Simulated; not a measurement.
**Geometry relaxation of Ge$_{2}$Cl (part 1 of 3)**

System: Ge$_{2}$Cl (slab, 3 atoms in the cell).
Method: DFT PBE+D3(BJ), scalar-relativistic, plane waves, PAW, PAW set soft_1, spin-polarised.

The input holds or restrains some coordinates. Forces given for the steps count only the free coordinates. Figures and captions count atoms from 1; the log counts them from 0 in places.

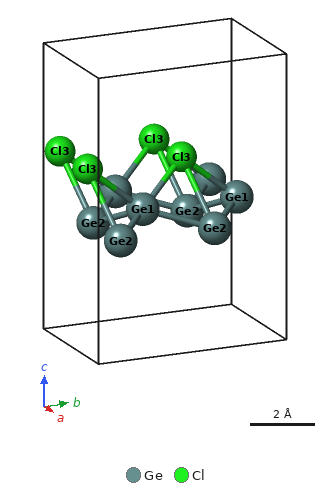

The structure as given in the input (ball-and-stick view of the 2 × 2 repeat of the cell, with the vacuum cut short, seen slightly off an axis; atoms are numbered from 1 in the order of the input). An atom can appear more than once, as a periodic image. Near neighbours in the periodic cell (some may lie outside the picture): Ge has 2 Cl at 2.50 Å and 3 Ge at 2.42 Å; Ge has 1 Cl at 2.62 Å and 3 Ge at 2.42 Å; Cl has 3 Ge at 2.50 to 2.62 Å.

The input:
```yaml
crystal:
  lattice:
    - [4.022689546, 0.0, 0.0]
    - [-2.011344773, 3.4837513384, 0.0]
    - [0.0, 0.0, 16.1842610184]
  atoms:
    - { symbol: Ge, position: [0.3333333333, 0.6666666667, 0.2894331112] }
    - { symbol: Ge, position: [0.6666666667, 0.3333333333, 0.2471537005] }
    - { symbol: Cl, position: [1.2222222222, 1.1111111111, 0.3780851079], spin: 1.0 }
basis:
  ecutwfc: 420
kpoints:
  mp_grid: { grid: [9, 9, 1] }
hamiltonian:
  xc: pbe
  pseudopotentials: { kind: paw, paw: { folder: soft_1 } }
  dispersion: d3bj
scf:
  occupations: { method: gaussian, width: 0.1 }
output:
  forces: true
  eigenvalues: true
  populations: true
magnetization:
  spin_polarized: true
relax:
  adjacent_minimum: "off"
  f_tol: 0.025
  max_steps: 16
  constraints: [{ sites: [0, 1] }, { sites: [2], fix: xy }]
efield:
  axis: 3
  dipole_correction: true
  ramp_width: 0.04
```

Launched with:
```bash
dft run input.yaml --threads 1 --pin off --max-ram 3072MiB --backend cpu --events-out ev --progress --plain --runs-dir out
```

Log:
```
Engine: dft, aarch64-unknown-linux-gnu
Pseudopotentials: kind: paw
Pseudopotential: Ge, paw, valence charge 14, recommended cutoff 420 eV (normal), [file]
Pseudopotential: Cl, paw, valence charge 7, recommended cutoff 420 eV (normal), [file]
Functional definition: PBE
  parameter kappa = 0.804
  parameter beta = 0.06672455060314922
  exchange = pbe_x(kappa = kappa, mu = beta*pi^2/3)
  correlation = pbe_c(beta = beta)
Crystal: 3 atoms, lattice volume = 226.807 Å³
Basis set: ecut = 420 eV, 4447 PW (Γ), exchange–correlation on 54×54×240 points (8 copies of the dense FFT grid, shifted against one another)
Bands: 22, of which v1, the nominal top of the filled ones, is band 18 counted from 1 (17 counted from 0)
Symmetry: 2 space group operations
k-points: 25 of 81 (time reversal used)
Non-local potential: Ge, projectors of the file, l = 0: 2, l = 1: 2, l = 2: 3, l = 3: 1
Non-local potential: Cl, projectors of the file, l = 0: 2, l = 1: 2, l = 2: 1
PAW form: soft (Blöchl's): semilocal exchange-correlation on the pseudo side does not see the compensation charge
PAW one-centre angular grid: Ge, 590 points (default); XC on 64 Gauss nodes
PAW one-centre angular grid: Cl, 110 points (default); XC on 64 Gauss nodes
Initial density: superposition of atomic densities (neutral atoms: chi_scale 0, normalization atom)
Starting moments: Σ|m| = 1 μB on 1 of 3 sites
Initial wavefunctions: pseudopotential atomic-orbital guess
Functional: x = pbe(κ = 0.804, μ = 0.2195149727645171), c = pbe(β = 0.06672455060314922)
iter 1 solved again at ethr=2.58e-3 eV; its pass at ethr=3.10e-3 eV (dr2=9.04e-1 eV) is discarded
SCF iter   1: F=—  HF=-9669.229639 eV  |F-HF|=—  |Δ(HF+E_count)|=         —  Δρ=1.53e-2 (↑1.10e-2 ↓1.53e-2)  dr2=9.18e-1  dr2_m=2.09e-1  M=0.064 μB ∫|m|=0.155 μB  β_m=0.30  ethr=2.58e-3  p=-0.000 e·Å  D=-1.08e-6 V/Å  ΔV_dip=0.00 eV  dr2_dipole=3.48e-2  V_vac-E_F(+/−)=5.38/5.38 eV  ⟨swp⟩=1.0  Hψ=7571  notcnv=0
efield: sawtooth ramp at fractional position 0.7926 (placed from the atoms, in the widest stretch of the axis that holds none; the zero of the levels goes with the place), width 0.0400; the density the first Hamiltonian is built on has a dipole p = -0.000 e·Å; the dipole correction subtracts the counter field D = -1.08e-6 V/Å, which shifts the + side's vacuum level by +0.00 eV against the − side's; the planar-averaged density in the ramp window peaks in size at 1.4e-6 e/Å³
preconditioner: auto → Resta (q_TF=auto, 1.998 Å⁻¹)  ε∞=2.0  [insulator: Δε(μ)=0.182 eV  Ē_g=8.721 eV  σ=0.100 eV  W_gap=0.60  n_scr=40 (ndim 8)  ℏωp=8.9 eV  f_vac=0.654  D(μ)=0.66/eV (n_scr^D=2)  ε∞_Penn≈2.0  vacuum switching on, ρ_ref=5.5e-3 e/Å³]
spin=Collinear: Resta preconditioning applied to the charge; magnetization (m = ρ↑ − ρ↓) channel mixes plain (no charge-response kernel on spin).
SCF iter   2: F=—  HF=-9669.166604 eV  |F-HF|=—  |Δ(HF+E_count)|=   6.30e-2  Δρ=1.02e-2 (↑8.72e-3 ↓1.02e-2)  dr2=3.70e-1  dr2_m=1.12e-1  M=0.048 μB ∫|m|=0.126 μB  β_m=0.30  ethr=2.58e-3  p=-0.049 e·Å  D=-3.89e-2 V/Å  ΔV_dip=0.63 eV  dr2_dipole=2.83e-4  V_vac-E_F(+/−)=5.36/4.73 eV  ⟨swp⟩=2.6  Hψ=1808  notcnv=0  defer=5  κ⁻¹=1.0e0(r=1)
SCF iter   3: F=—  HF=-9669.139776 eV  |F-HF|=—  |Δ(HF+E_count)|=   2.68e-2  Δρ=6.49e-3 (↑5.93e-3 ↓6.49e-3)  dr2=7.92e-2  dr2_m=6.16e-2  M=0.031 μB ∫|m|=0.097 μB  β_m=0.30  ethr=1.06e-3  p=-0.060 e·Å  D=-4.78e-2 V/Å  ΔV_dip=0.77 eV  dr2_dipole=1.65e-3  V_vac-E_F(+/−)=5.09/4.31 eV  ⟨swp⟩=3.1  Hψ=1579  notcnv=0  defer=5  κ⁻¹=2.9e-1(r=2)
SCF iter   4: F=—  HF=-9669.154736 eV  |F-HF|=—  |Δ(HF+E_count)|=   1.50e-2  Δρ=4.36e-3 (↑4.36e-3 ↓3.98e-3)  dr2=9.31e-3  dr2_m=3.39e-2  M=0.022 μB ∫|m|=0.075 μB  β_m=0.30  ethr=2.26e-4  p=-0.081 e·Å  D=-6.46e-2 V/Å  ΔV_dip=1.05 eV  dr2_dipole=2.61e-4  V_vac-E_F(+/−)=4.98/3.94 eV  ⟨swp⟩=2.5  Hψ=1790  notcnv=0  defer=11  κ⁻¹=4.8e-3(r=3)
SCF iter   5: F=—  HF=-9669.168623 eV  |F-HF|=—  |Δ(HF+E_count)|=   1.39e-2  Δρ=3.10e-3 (↑2.91e-3 ↓3.10e-3)  dr2=1.50e-3  dr2_m=1.86e-2  M=0.016 μB ∫|m|=0.058 μB  β_m=0.30  ethr=2.66e-5  p=-0.094 e·Å  D=-7.47e-2 V/Å  ΔV_dip=1.21 eV  dr2_dipole=1.40e-5  V_vac-E_F(+/−)=5.09/3.88 eV  ⟨swp⟩=2.1  Hψ=1544  notcnv=0  defer=11  κ⁻¹=3.3e-4(r=4)
SCF iter   6: F=—  HF=-9669.175653 eV  |F-HF|=—  |Δ(HF+E_count)|=   7.03e-3  Δρ=2.25e-3 (↑2.22e-3 ↓2.25e-3)  dr2=2.56e-4  dr2_m=1.03e-2  M=0.012 μB ∫|m|=0.045 μB  β_m=0.30  ethr=4.28e-6  p=-0.093 e·Å  D=-7.42e-2 V/Å  ΔV_dip=1.20 eV  dr2_dipole=1.34e-8  V_vac-E_F(+/−)=5.06/3.85 eV  ⟨swp⟩=2.0  Hψ=1437  notcnv=0  defer=11  κ⁻¹=7.3e-5(r=5)
SCF iter   7: F=—  HF=-9669.179841 eV  |F-HF|=—  |Δ(HF+E_count)|=   4.19e-3  Δρ=1.67e-3 (↑1.67e-3 ↓1.65e-3)  dr2=3.46e-5  dr2_m=5.72e-3  M=0.008 μB ∫|m|=0.035 μB  β_m=0.32  ethr=7.32e-7  p=-0.093 e·Å  D=-7.44e-2 V/Å  ΔV_dip=1.20 eV  dr2_dipole=1.63e-7  V_vac-E_F(+/−)=5.04/3.84 eV  ⟨swp⟩=2.6  Hψ=1574  notcnv=0  defer=11
Mixer restart at iter 7: flushing history
spin-set hold released at iteration 7 (site moments contracting): the magnetisation degrees of freedom join the quasi-Newton model from the next iteration; the mixer history was flushed
SCF iter   8: F=—  HF=-9669.182172 eV  |F-HF|=—  |Δ(HF+E_count)|=   2.33e-3  Δρ=1.21e-3 (↑1.21e-3 ↓1.21e-3)  dr2=9.77e-6  dr2_m=3.05e-3  M=0.006 μB ∫|m|=0.026 μB  β_m=0.31  ethr=4.46e-8  p=-0.093 e·Å  D=-7.44e-2 V/Å  ΔV_dip=1.20 eV  dr2_dipole=5.64e-7  V_vac-E_F(+/−)=5.04/3.84 eV  ⟨swp⟩=12.8  Hψ=5909  notcnv=0  κ⁻¹=1.0e0(r=1)
density mixer auto → broyden: gapped, with many states about μ (density of states about μ 0.45 of a free-electron gas's, 40 screened modes)
SCF iter   9: F=—  HF=-9669.184790 eV  |F-HF|=—  |Δ(HF+E_count)|=   2.62e-3  Δρ=8.82e-5 (↑8.82e-5 ↓8.15e-5)  dr2=8.81e-6  dr2_m=1.41e-5  M=-0.000 μB ∫|m|=0.004 μB  β_m=0.31  ethr=2.79e-8  p=-0.094 e·Å  D=-7.49e-2 V/Å  ΔV_dip=1.21 eV  dr2_dipole=1.15e-6  V_vac-E_F(+/−)=5.05/3.84 eV  ⟨swp⟩=12.6  Hψ=5869  notcnv=0  κ⁻¹=4.5e-3(r=2)
SCF iter  10: F=—  HF=-9669.184803 eV  |F-HF|=—  |Δ(HF+E_count)|=   1.22e-5  Δρ=6.11e-5 (↑5.98e-5 ↓6.11e-5)  dr2=1.77e-6  dr2_m=7.35e-6  M=-0.000 μB ∫|m|=0.003 μB  β_m=0.31  ethr=2.52e-8  p=-0.094 e·Å  D=-7.48e-2 V/Å  ΔV_dip=1.21 eV  dr2_dipole=2.43e-10  V_vac-E_F(+/−)=5.05/3.84 eV  ⟨swp⟩=6.0  Hψ=4003  notcnv=0  κ⁻¹=6.7e-4(r=3)
SCF iter  11: F=—  HF=-9669.184821 eV  |F-HF|=—  |Δ(HF+E_count)|=   1.82e-5  Δρ=2.06e-5 (↑2.06e-5 ↓2.02e-5)  dr2=3.62e-7  dr2_m=8.23e-7  M=-0.000 μB ∫|m|=0.001 μB  β_m=0.78  ethr=5.07e-9  p=-0.094 e·Å  D=-7.47e-2 V/Å  ΔV_dip=1.21 eV  dr2_dipole=1.53e-8  V_vac-E_F(+/−)=5.04/3.84 eV  ⟨swp⟩=6.6  Hψ=4530  notcnv=0  κ⁻¹=1.5e-5(r=4)
SCF iter  12: F=—  HF=-9669.184823 eV  |F-HF|=—  |Δ(HF+E_count)|=   2.36e-6  Δρ=3.90e-6 (↑3.90e-6 ↓3.56e-6)  dr2=2.77e-7  dr2_m=6.53e-9  M=-0.000 μB ∫|m|=0.000 μB  β_m=0.53  ethr=1.03e-9  p=-0.094 e·Å  D=-7.48e-2 V/Å  ΔV_dip=1.21 eV  dr2_dipole=3.65e-8  V_vac-E_F(+/−)=5.05/3.84 eV  ⟨swp⟩=5.8  Hψ=3941  notcnv=0  κ⁻¹=1.7e-6(r=5)
SCF iter  13: F=-9669.184823 eV  HF=-9669.184823 eV  |F-HF|=1.89e-8  |Δ(HF+E_count)|=   6.66e-8  Δρ=1.39e-6 (↑1.31e-6 ↓1.39e-6)  dr2=2.11e-8  dr2_m=1.63e-9  M=-0.000 μB ∫|m|=0.000 μB  ethr=7.92e-10  p=-0.094 e·Å  D=-7.48e-2 V/Å  ΔV_dip=1.21 eV  dr2_dipole=3.81e-9  V_vac-E_F(+/−)=5.05/3.84 eV  ⟨swp⟩=3.1  Hψ=2542  notcnv=0
WARN: the starting moments were not kept: the SCF closed with an absolute magnetisation of 5.5e-5 μB, where they sum to 1 μB in size (1 site). That is at most 0.1 of that sum. Measured as dr2_m measures the in/out step, that magnetisation stands 2.1e-10 eV from none, at or under the dr2_threshold of 1.6e-5 eV: it is no larger than a step whose dr2_m would equal this threshold. The system may hold no moment; this SCF shows only that its start led to no more than that. To try another start: raise the starting moments (crystal.atoms[].spin, magnetization.per_species, magnetization.initial_magnetization, or on a non-collinear deck that types none of these the spinor_matrix: blocks that start its atoms; where the total moment is fixed, keep their sum and leave initial_magnetization as it is; typed ones take the place of any that the run laid by itself, positive ones on a crystal's lanthanoids without a Hubbard term where scf.initial_density.shell_occupations: [] is typed) or, if the notice of its spin-set hold's release reads "site moments contracting" or "site moments show no strong build", lengthen the hold (scf.mixing.spin_hold: { on: { confirm: 4 } }). Each may lead to a state that holds a moment. A second SCF, from the converged charge density, with the starting moments and any scf.initial_density.shell_occupations laid on it anew, would have followed, and was not run: the deck does not ask for one (magnetization.retry_lost_moments is false, the default). To let it run, set magnetization.retry_lost_moments: true and run the deck again, where that key's refused combinations let it; where memory then withholds it, that run's warning says so.
SCF 1 converged in 13 iterations: F = -9669.184823 eV  dr2 = 2.11e-8
  greatest PAW one-centre occupation: 0.999 electrons in one spin orbital (limit 2), on the Ge atom at site 0 (counted from 0), in its partial waves of l = 2
relax step   1: F+E_penalty+E_count = -9669.18482319 eV  Δ(F+E_penalty+E_count) = +0.000e0 eV  max|allowed force component| = 1.672e0 eV/Å  Δτ_max = 0.0000 Å  (13 SCF iters, dr2 threshold 1.56e-5 eV, accepted)
Initial density: handed on by an earlier stage of this run
Starting moments: Σ|m| = 1 μB on 1 of 3 sites; this step starts from the density that it was given
Initial wavefunctions: those handed on with the density
iter 1 solved again at ethr=4.49e-4 eV; its pass at ethr=3.10e-3 eV (dr2=1.57e-1 eV) is discarded
SCF iter   1: F=—  HF=-9669.417796 eV  |F-HF|=—  |Δ(HF+E_count)|=         —  Δρ=3.90e-3 (↑2.81e-3 ↓3.90e-3)  dr2=1.62e-1  dr2_m=1.47e-2  M=0.008 μB ∫|m|=0.061 μB  β_m=0.30  ethr=4.49e-4  p=-0.094 e·Å  D=-7.48e-2 V/Å  ΔV_dip=1.21 eV  dr2_dipole=3.67e-2  V_vac-E_F(+/−)=5.29/4.08 eV  ⟨swp⟩=1.5  Hψ=4713  notcnv=0  defer=8
efield: sawtooth ramp at fractional position 0.7926 (handed on by an earlier solve), width 0.0400; the density the first Hamiltonian is built on has a dipole p = -0.094 e·Å; the dipole correction subtracts the counter field D = -7.48e-2 V/Å, which shifts the + side's vacuum level by +1.21 eV against the − side's; the planar-averaged density in the ramp window peaks in size at 1.2e-6 e/Å³
preconditioner: auto → LDOS  [metal: Δε(μ)=0.061 eV  Ē_g=20.146 eV  σ=0.100 eV  W_gap=0.31  n_scr=40 (ndim 8)  ℏωp=14.6 eV  f_vac=0.656  D(μ)=1.26/eV (n_scr^D=4)]
spin=Collinear: LDOS preconditioning applied to the charge; magnetization (m = ρ↑ − ρ↓) channel mixes plain (no charge-response kernel on spin).
SCF iter   2: F=—  HF=-9669.409168 eV  |F-HF|=—  |Δ(HF+E_count)|=   8.63e-3  Δρ=2.66e-3 (↑2.16e-3 ↓2.66e-3)  dr2=7.33e-2  dr2_m=7.98e-3  M=0.007 μB ∫|m|=0.051 μB  β_m=0.55  ethr=4.49e-4  p=-0.106 e·Å  D=-8.43e-2 V/Å  ΔV_dip=1.36 eV  dr2_dipole=1.67e-2  V_vac-E_F(+/−)=5.43/4.07 eV  ⟨swp⟩=1.6  Hψ=1121  notcnv=0  defer=8
density mixer auto → msr1: a metal under ldos (density of states about μ 0.51 of a free-electron gas's, 40 screened modes)
SCF iter   3: F=—  HF=-9669.408553 eV  |F-HF|=—  |Δ(HF+E_count)|=   6.15e-4  Δρ=7.57e-4 (↑7.57e-4 ↓6.08e-4)  dr2=4.52e-3  dr2_m=5.12e-4  M=0.003 μB ∫|m|=0.017 μB  β_m=0.68  ethr=2.09e-4  p=-0.125 e·Å  D=-9.97e-2 V/Å  ΔV_dip=1.61 eV  dr2_dipole=7.76e-4  V_vac-E_F(+/−)=5.64/4.03 eV  ⟨swp⟩=2.3  Hψ=1398  notcnv=0  defer=8
SCF iter   4: F=—  HF=-9669.408673 eV  |F-HF|=—  |Δ(HF+E_count)|=   1.20e-4  Δρ=1.68e-4 (↑1.44e-4 ↓1.68e-4)  dr2=4.43e-4  dr2_m=5.94e-6  M=0.001 μB ∫|m|=0.002 μB  β_m=0.74  ethr=1.29e-5  p=-0.129 e·Å  D=-1.03e-1 V/Å  ΔV_dip=1.67 eV  dr2_dipole=1.09e-4  V_vac-E_F(+/−)=5.68/4.00 eV  ⟨swp⟩=2.2  Hψ=1796  notcnv=0  defer=8
iter 5 did not close the SCF: its close was put off for a magnetic moment that had not settled (scf_convergence_deferred on its scf_iter line)
SCF iter   5: F=-9669.408545 eV  HF=-9669.408625 eV  |F-HF|=8.03e-5  |Δ(HF+E_count)|=   4.77e-5  Δρ=7.85e-5 (↑7.85e-5 ↓7.82e-5)  dr2=8.07e-5  dr2_m=1.19e-6  M=0.000 μB ∫|m|=0.001 μB  β_m=0.65  ethr=2.86e-7  p=-0.132 e·Å  D=-1.05e-1 V/Å  ΔV_dip=1.70 eV  dr2_dipole=1.52e-6  V_vac-E_F(+/−)=5.70/4.00 eV  ⟨swp⟩=8.9  Hψ=6476  notcnv=0
iter 6 did not close the SCF: its close was put off for a magnetic moment that had not settled (scf_convergence_deferred on its scf_iter line)
SCF iter   6: F=-9669.408594 eV  HF=-9669.408596 eV  |F-HF|=1.90e-6  |Δ(HF+E_count)|=   2.94e-5  Δρ=3.16e-5 (↑2.16e-5 ↓3.16e-5)  dr2=6.09e-6  dr2_m=6.71e-7  M=0.000 μB ∫|m|=0.001 μB  β_m=0.78  ethr=2.30e-7  p=-0.132 e·Å  D=-1.05e-1 V/Å  ΔV_dip=1.70 eV  dr2_dipole=1.04e-7  V_vac-E_F(+/−)=5.70/3.99 eV  ⟨swp⟩=4.7  Hψ=4649  notcnv=0
iter 7 did not close the SCF: its close was put off for a magnetic moment that had not settled (scf_convergence_deferred on its scf_iter line)
SCF iter   7: F=-9669.408595 eV  HF=-9669.408597 eV  |F-HF|=1.76e-6  |Δ(HF+E_count)|=   1.22e-6  Δρ=1.54e-5 (↑1.54e-5 ↓6.89e-6)  dr2=1.95e-6  dr2_m=6.96e-8  M=0.000 μB ∫|m|=0.000 μB  β_m=0.69  ethr=1.74e-8  p=-0.132 e·Å  D=-1.05e-1 V/Å  ΔV_dip=1.71 eV  dr2_dipole=4.11e-7  V_vac-E_F(+/−)=5.69/3.99 eV  ⟨swp⟩=3.8  Hψ=4581  notcnv=0
SCF iter   8: F=-9669.408597 eV  HF=-9669.408597 eV  |F-HF|=1.92e-7  |Δ(HF+E_count)|=   2.57e-7  Δρ=4.57e-6 (↑4.57e-6 ↓2.38e-6)  dr2=2.45e-7  dr2_m=9.48e-9  M=0.000 μB ∫|m|=0.000 μB  ethr=5.57e-9  p=-0.132 e·Å  D=-1.05e-1 V/Å  ΔV_dip=1.71 eV  dr2_dipole=8.62e-8  V_vac-E_F(+/−)=5.69/3.99 eV  ⟨swp⟩=2.3  Hψ=3958  notcnv=0
the starting moments were not kept: the SCF closed with an absolute magnetisation of 1.1e-4 μB, where they sum to 1 μB in size (1 site). That is at most 0.1 of that sum. Measured as dr2_m measures the in/out step, that magnetisation stands 1.3e-9 eV from none, at or under the dr2_threshold of 1.0e-4 eV: it is no larger than a step whose dr2_m would equal this threshold.
SCF 2 converged in 8 iterations: F = -9669.408597 eV  dr2 = 2.45e-7
  greatest PAW one-centre occupation: 0.998 electrons in one spin orbital (limit 2), on the Ge atom at site 0 (counted from 0), in its partial waves of l = 2
relax step   2: F+E_penalty+E_count = -9669.40859672 eV  Δ(F+E_penalty+E_count) = -2.238e-1 eV  max|allowed force component| = 6.669e-1 eV/Å  Δτ_max = 0.1950 Å  (8 SCF iters, dr2 threshold 1.00e-4 eV, accepted)
```

Cost: the PBE+D3(BJ) relaxation behind this (3 atoms in its input) took 2 min on one thread of Arm Neoverse V2, with a peak memory of 0.52 GiB. The host was shared, so the time is rough. The program was a development build.
